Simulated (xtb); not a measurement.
Property calculation of CH3NO2Si

The run: property calculation of CH3NO2Si. Method and program: GFN2-xTB, ALPB solvent dmso (xtb 6.7.1).

The geometry was optimised with GFN2-xTB.

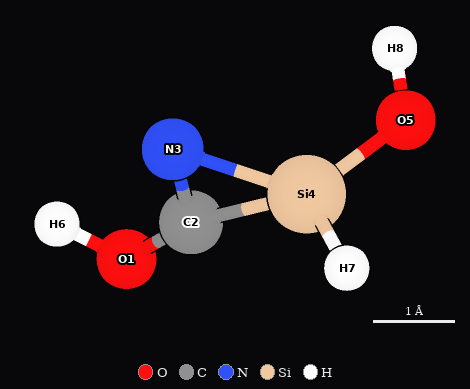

The structure as given in the input (ball-and-stick view, seen at a tilt; atoms are numbered from 1 in the order of the input).

## Summary

```csv
quantity,value
outcome,converged
electrons treated,28
total energy,−16.446430 hartree
dispersion energy,−0.004160 hartree
solvation energy,−0.023008 hartree
basis functions,29
HOMO,−9.10 eV
LUMO,−6.13 eV
dipole moment,1.09 D
hardware,"1 thread of Intel Xeon (Sapphire Rapids), 360 GiB of memory available, shared host"
peak memory,0.068 GiB
```

Settings chosen away from the usual ones: method = gfn2-xtb; task = lmo; x = {"surface_grid": "tight", "accuracy": 0.01}; geo = {"prev": 1}; partner = base; sm = ALPB; solvent = dmso.

## Input (mol.json)
```
{"schema_name": "qcschema_molecule", "schema_version": 2, "symbols": ["O", "C", "N", "Si", "O", "H", "H", "H"], "geometry": [-1.49868321, 1.69734256, 3.51077099, -0.49718694, 0.39849033, 1.65438341, 1.88906472, -0.15826834, 1.24424859, 0.03502985, -1.42248, -1.23865878, 0.01552221, -0.11841969, -4.01091346, -0.18309178, 2.25690558, 4.67111385, -0.70995121, -4.0076688, -1.52286603, 1.12333825, 1.24600415, -4.41371237], "molecular_charge": 0, "molecular_multiplicity": 1}
```

## File detailed.inp
```
$gbsa
   gbsagrid=tight
$end
```

Command:
```bash
xtb mol.json --alpb dmso reference --acc 0.01 --input detailed.inp --gfn2 --lmo | tee run.log
```

## The program's output
```
* xtb version 6.7.1
   ID    Z sym.   atoms
    1    8 O      1, 5
    2    6 C      2
    3    7 N      3
    4   14 Si     4
    5    1 H      6-8

           -------------------------------------------------
          |                Calculation Setup                |
           -------------------------------------------------

          program call               : xtb mol.json --alpb dmso reference --acc 0.01 --input detailed.inp --gfn2 --lmo
          coordinate file            : mol.json
          omp threads                :                     1

           -------------------------------------------------
          |                 G F N 2 - x T B                 |
           -------------------------------------------------

      * Hamiltonian:
        H0-scaling (s, p, d)           1.850000    2.230000    2.230000
        zeta-weighting                 0.500000
      * Dispersion:
        s8                             2.700000
        a1                             0.520000
        a2                             5.000000
        s9                             5.000000
      * Repulsion:
        kExp                           1.500000    1.000000
        rExp                           1.000000
      * Coulomb:
        alpha                          2.000000
        third order                    shell-resolved
        anisotropic                    true
        a3                             3.000000
        a5                             4.000000
        cn-shift                       1.200000
        cn-exp                         4.000000
        max-rad                        5.000000

      * Solvation model:               ALPB
        Solvent                        dmso
        Parameter file                 internal GFN2-xTB/ALPB
        Dielectric constant                4.6680E+01
        Reference state                gsolv=reference [X=1]
        Free energy shift                  6.3263E-03 Eh       3.9698E+00 kcal/mol
        Temperature                        2.9815E+02 K
        Density                            1.1000E+00 kg/L
        Solvent mass                       7.8130E+01 g/mol
        Interaction kernel             P16
        Born radius scaling (c1)           1.7927E+00
        Born radii integrator          GBOBC
        Born offset                        0.0000E+00 a0       0.0000E+00 AA
        H-bond correction              true
        Ion screening                  false
        Surface tension                    1.0000E-05 Eh       1.5569E+01 dyn/cm
        Grid points                               974 per atom

          ...................................................
          :                      SETUP                      :
          :.................................................:
          :  # basis functions                  29          :
          :  # atomic orbitals                  28          :
          :  # shells                           14          :
          :  # electrons                        28          :
          :  max. iterations                   250          :
          :  Hamiltonian                  GFN2-xTB          :
          :  restarted?                      false          :
          :  GBSA solvation                   true          :
          :  PC potential                    false          :
          :  electronic temp.          300.0000000     K    :
          :  accuracy                    0.0100000          :
          :  -> integral cutoff          0.4500000E+02      :
          :  -> integral neglect         0.1000000E-09      :
          :  -> SCF convergence          0.1000000E-07 Eh   :
          :  -> wf. convergence          0.1000000E-05 e    :
          :  Broyden damping             0.4000000          :
          :  net charge                          0          :
          :  unpaired electrons                  0          :
          ...................................................

 iter      E             dE          RMSdq      gap      omega  full diag
   1    -16.5466090 -0.165466E+02  0.627E+00    3.03       0.0  T
   2    -16.5720664 -0.254574E-01  0.347E+00    3.06       1.0  T
   3    -16.5676871  0.437937E-02  0.205E+00    2.91       1.0  T
   4    -16.5789933 -0.113062E-01  0.811E-01    3.05       1.0  T
   5    -16.5819379 -0.294467E-02  0.281E-01    2.97       1.0  T
   6    -16.5817966  0.141339E-03  0.191E-01    2.96       1.0  T
   7    -16.5818824 -0.858270E-04  0.146E-01    2.96       1.0  T
   8    -16.5819644 -0.820235E-04  0.417E-02    2.97       1.0  T
   9    -16.5819718 -0.740311E-05  0.177E-02    2.97       2.0  T
  10    -16.5819732 -0.135034E-05  0.590E-03    2.97       6.0  T
  11    -16.5819733 -0.110507E-06  0.103E-03    2.97      34.4  T
  12    -16.5819733 -0.183296E-08  0.216E-04    2.97     163.8  T
  13    -16.5819733 -0.196607E-10  0.127E-04    2.97     278.9  T
  14    -16.5819733 -0.418936E-10  0.604E-05    2.97     585.8  T
  15    -16.5819733 -0.160298E-10  0.124E-05    2.97    2858.0  T
  16    -16.5819733 -0.738964E-12  0.233E-06    2.97   15190.8  T
  17    -16.5819733 -0.106581E-13  0.560E-07    2.97   63137.6  T

   *** convergence criteria satisfied after 17 iterations ***

         #    Occupation            Energy/Eh            Energy/eV
      -------------------------------------------------------------
         1        2.0000           -0.7713353             -20.9891
       ...           ...                  ...                  ...
         8        2.0000           -0.5202026             -14.1554
         9        2.0000           -0.4880505             -13.2805
        10        2.0000           -0.4833448             -13.1525
        11        2.0000           -0.4534348             -12.3386
        12        2.0000           -0.4247547             -11.5582
        13        2.0000           -0.4118465             -11.2069
        14        2.0000           -0.3345790              -9.1044 (HOMO)
        15                         -0.2253597              -6.1323 (LUMO)
        16                         -0.1838432              -5.0026
        17                         -0.1351506              -3.6776
        18                         -0.1118535              -3.0437
        19                         -0.0432902              -1.1780
       ...                                ...                  ...
        28                          0.8796812              23.9373
      -------------------------------------------------------------
                  HL-Gap            0.1092193 Eh            2.9720 eV
             Fermi-level           -0.2799693 Eh           -7.6184 eV

 localization/xTB-IFF output generation
 averaging CT terms over            1  occ. levels
 averaging CT terms over            1  virt. levels
 dipole moment from electron density (au)
     X       Y       Z
   0.0122   0.4068  -0.1360  total (Debye):    1.091
cpu  time for init local
 initialization of trafo matrix to unity
iteration     50  convergence  0.29594897D-03
iteration    100  convergence  0.26790886D-05

 converged in    107 iterations, threshold :   0.98595890D-06
 lmo centers(Z=2) and atoms on file <lmocent.coord>
 LMO Fii/eV  ncent    charge center   contributions...
    1 sigma -17.24   1.81  -1.09380   1.44166   2.66986    1  O :  0.66    2  C :  0.35
    2 sigma -17.03   1.78  -0.81722   1.99245   4.08464    1  O :  0.68    6  H :  0.31
    3 sigma -16.82   1.78   0.58855   0.58854  -4.20342    5  O :  0.68    8  H :  0.32
    4 sigma -16.48   1.74   0.18671  -0.41792  -3.11947    5  O :  0.69    4  Si:  0.31
    5 LP    -15.74   1.01  -3.03424   2.41635   3.46872    1  O :  0.99
    6 LP    -14.93   1.33  -1.26070  -0.12852   3.29887    1  O :  0.86    2  C :  0.14
    7 LP    -14.60   1.12   0.27778  -1.53547  -4.84429    5  O :  0.94
    8 LP    -14.51   1.15  -1.57755   0.29292  -3.72096    5  O :  0.93    4  Si:  0.07
    9 sigma -14.32   2.06  -0.51070  -3.31961  -1.40532    7  H :  0.53    4  Si:  0.45
   10 pi    -13.71   2.06   0.98592   0.47964   1.20181    3  N :  0.57    2  C :  0.39
   11 pi    -13.66   2.03   0.89664  -0.29158   1.69765    3  N :  0.58    2  C :  0.40
   12 sigma -13.25   1.98   1.57817  -0.80070   0.21013    3  N :  0.58    4  Si:  0.40
   13 pi    -12.76   1.87  -0.97793  -0.20498   0.59570    2  C :  0.63    4  Si:  0.37
   14 LP    -11.58   1.06   3.55373  -0.06082   1.72596    3  N :  0.97
 starting deloc pi regularization ...
 thr    2.2000000000000002      # pi deloc LMO           2
 files:
 coordprot.0/xtbscreen.xyz/xtblmoinfo/lmocent.coord
 with protonation site input, xtbdock and
 LMO center info written

 SCC (total)                   0 d,  0 h,  0 min,  0.010 sec
 SCC setup                      ...        0 min,  0.000 sec (  3.813%)
 Dispersion                     ...        0 min,  0.000 sec (  0.414%)
 classical contributions        ...        0 min,  0.000 sec (  0.081%)
 integral evaluation            ...        0 min,  0.001 sec (  7.734%)
 iterations                     ...        0 min,  0.005 sec ( 51.928%)
 molecular gradient             ...        0 min,  0.001 sec ( 12.645%)
 printout                       ...        0 min,  0.002 sec ( 23.263%)

         :::::::::::::::::::::::::::::::::::::::::::::::::::::
         ::                     SUMMARY                     ::
         :::::::::::::::::::::::::::::::::::::::::::::::::::::
         :: total energy             -16.446430492411 Eh    ::
         :: total w/o Gsasa/hb       -16.427359085910 Eh    ::
         :: gradient norm              0.009807442036 Eh/a0 ::
         :: HOMO-LUMO gap              2.972009194654 eV    ::
         ::.................................................::
         :: SCC energy               -16.581971928673 Eh    ::
         :: -> isotropic ES            0.077104289051 Eh    ::
         :: -> anisotropic ES          0.000999711380 Eh    ::
         :: -> anisotropic XC          0.004041821577 Eh    ::
         :: -> dispersion             -0.004160455485 Eh    ::
         :: -> Gsolv                  -0.023007902261 Eh    ::
         ::    -> Gelec               -0.003936495760 Eh    ::
         ::    -> Gsasa               -0.011904896664 Eh    ::
         ::    -> Ghb                 -0.013492855101 Eh    ::
         ::    -> Gshift               0.006326345263 Eh    ::
         :: repulsion energy           0.135541436262 Eh    ::
         :: add. restraining           0.000000000000 Eh    ::
         :: total charge              -0.000000000000 e     ::
         :::::::::::::::::::::::::::::::::::::::::::::::::::::

           -------------------------------------------------
          |                Property Printout                |
           -------------------------------------------------

    * Orbital Energies and Occupations

         #    Occupation            Energy/Eh            Energy/eV
      -------------------------------------------------------------
         1        2.0000           -0.7713353             -20.9891
         2        2.0000           -0.7211899             -19.6246
         3        2.0000           -0.6669847             -18.1496
         4        2.0000           -0.6229839             -16.9523
         5        2.0000           -0.6018747             -16.3778
         6        2.0000           -0.5591106             -15.2142
         7        2.0000           -0.5338077             -14.5256
         8        2.0000           -0.5202026             -14.1554
         9        2.0000           -0.4880505             -13.2805
        10        2.0000           -0.4833448             -13.1525
        11        2.0000           -0.4534348             -12.3386
        12        2.0000           -0.4247547             -11.5582
        13        2.0000           -0.4118465             -11.2069
        14        2.0000           -0.3345790              -9.1044 (HOMO)
        15                         -0.2253597              -6.1323 (LUMO)
        16                         -0.1838432              -5.0026
        17                         -0.1351506              -3.6776
        18                         -0.1118535              -3.0437
        19                         -0.0432902              -1.1780
        20                          0.0001979               0.0054
        21                          0.1117127               3.0399
        22                          0.1646607               4.4806
        23                          0.2343152               6.3760
        24                          0.2426118               6.6018
        25                          0.4467133              12.1557
       ...                                ...                  ...
        28                          0.8796812              23.9373
      -------------------------------------------------------------
                  HL-Gap            0.1092193 Eh            2.9720 eV
             Fermi-level           -0.2799693 Eh           -7.6184 eV

     #   Z          covCN         q      C6AA      α(0)
     1   8 O        1.659    -0.393    20.717     6.144
     2   6 C        2.648     0.121    25.334     8.234
     3   7 N        1.729    -0.433    32.211     8.397
     4  14 Si       3.399     0.494   107.066    20.375
     5   8 O        1.576    -0.501    22.954     6.465
     6   1 H        0.804     0.387     0.509     1.120
     7   1 H        0.925    -0.056     4.235     3.218
     8   1 H        0.810     0.381     0.521     1.133

 Mol. C6AA /au·bohr⁶  :       1121.488987
 Mol. C8AA /au·bohr⁸  :      37177.145616
 Mol. α(0) /au        :         55.086729

Wiberg/Mayer (AO) data.
largest (>0.10) Wiberg bond orders for each atom

 ---------------------------------------------------------------------------
     #   Z sym  total        # sym  WBO       # sym  WBO       # sym  WBO
 ---------------------------------------------------------------------------
     1   8 O    2.206 --     2 C    1.207     6 H    0.815     3 N    0.143
     2   6 C    3.813 --     3 N    1.659     1 O    1.207     4 Si   0.868
     3   7 N    2.987 --     2 C    1.659     4 Si   1.078     1 O    0.143
     4  14 Si   4.089 --     5 O    1.205     3 N    1.078     2 C    0.868
                             7 H    0.856
     5   8 O    2.177 --     4 Si   1.205     8 H    0.831
     6   1 H    0.850 --     1 O    0.815
     7   1 H    0.997 --     4 Si   0.856
     8   1 H    0.855 --     5 O    0.831
 ---------------------------------------------------------------------------

Topologies differ in total number of bonds
Writing topology from bond orders to xtbtopo.mol

molecular dipole:
                 x           y           z       tot (Debye)
 q only:        0.118       0.378      -0.110
   full:        0.012       0.407      -0.136       1.091
molecular quadrupole (traceless):
                xx          xy          yy          xz          yz          zz
 q only:       -4.329       1.945       0.872      -1.976       0.153       3.456
  q+dip:       -6.434       3.314       2.429      -1.788       0.927       4.004
   full:       -6.684       3.104       2.703      -2.429       0.131       3.981

           -------------------------------------------------
          | TOTAL ENERGY              -16.446430492411 Eh   |
          | GRADIENT NORM               0.009807442036 Eh/α |
          | HOMO-LUMO GAP               2.972009194654 eV   |
           -------------------------------------------------

------------------------------------------------------------------------
------------------------------------------------------------------------
 total:
 *  cpu-time:     0 d,  0 h,  0 min,  0.020 sec
 * ratio c/w:     1.000 speedup
 SCF:
 *  cpu-time:     0 d,  0 h,  0 min,  0.010 sec
 * ratio c/w:     1.000 speedup
```

## File xtblmoinfo
```
8
 8       -1.4986832100        1.6973425600        3.5107709900 -0.3932072523E+00
 6       -0.4971869400        0.3984903300        1.6543834100  0.1205941619E+00
 7        1.8890647200       -0.1582683400        1.2442485900 -0.4328394860E+00
14        0.0350298500       -1.4224800000       -1.2386587800  0.4936469617E+00
 8        0.0155222100       -0.1184196900       -4.0109134600 -0.5005312513E+00
 1       -0.1830917800        2.2569055800        4.6711138500  0.3872759457E+00
 1       -0.7099512100       -4.0076688000       -1.5228660300 -0.5576662604E-01
 1        1.1233382500        1.2460041500       -4.4137123700  0.3808275462E+00
   14    0.42908189   -0.22535966   -0.33457899  -16.58197330
 1       -1.0938018560        1.4416576624        2.6698551178
 1       -0.8172177672        1.9924482107        4.0846443176
 1        0.5885459185        0.5885402560       -4.2034225464
 1        0.1867101640       -0.4179158211       -3.1194722652
 2       -1.9785444736        1.9220309258        3.4976296425
 2       -1.4243148565        1.1267613173        3.4445514679
 2        0.0974778011       -0.5612489581       -4.2713441849
 2       -0.4823132157        0.0101233562       -3.9203026295
 1       -0.5106960535       -3.3196141720       -1.4053184986
 3        0.9859223962        0.4796394110        1.2018051147
 3        0.8966355324       -0.2915787697        1.6976544857
 1        1.5781701803       -0.8007020354        0.2101325989
 3       -0.9779262543       -0.2049795836        0.5957012773
 2        2.4092712402       -0.1278150231        1.3947846889
  0.015558  0.240101  0.437698  0.269299  0.016613  0.018962  0.000542  0.001227
  0.090957  0.478508  0.296690  0.132107  0.001391  0.000271  0.000055  0.000020
```

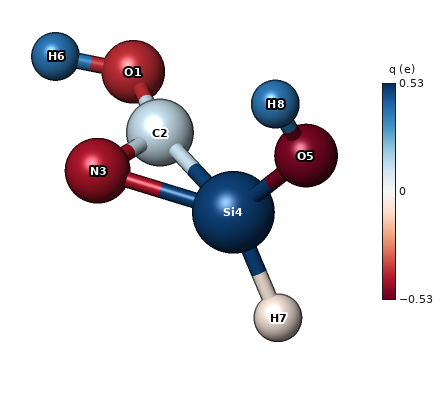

Mulliken charges, as the colour of each atom (ball-and-stick view, seen at a tilt; atoms are numbered from 1 in the order of the input). By element: O −0.50 to −0.39, C +0.12, N −0.43, Si +0.49 and H −0.06 to +0.39 e.
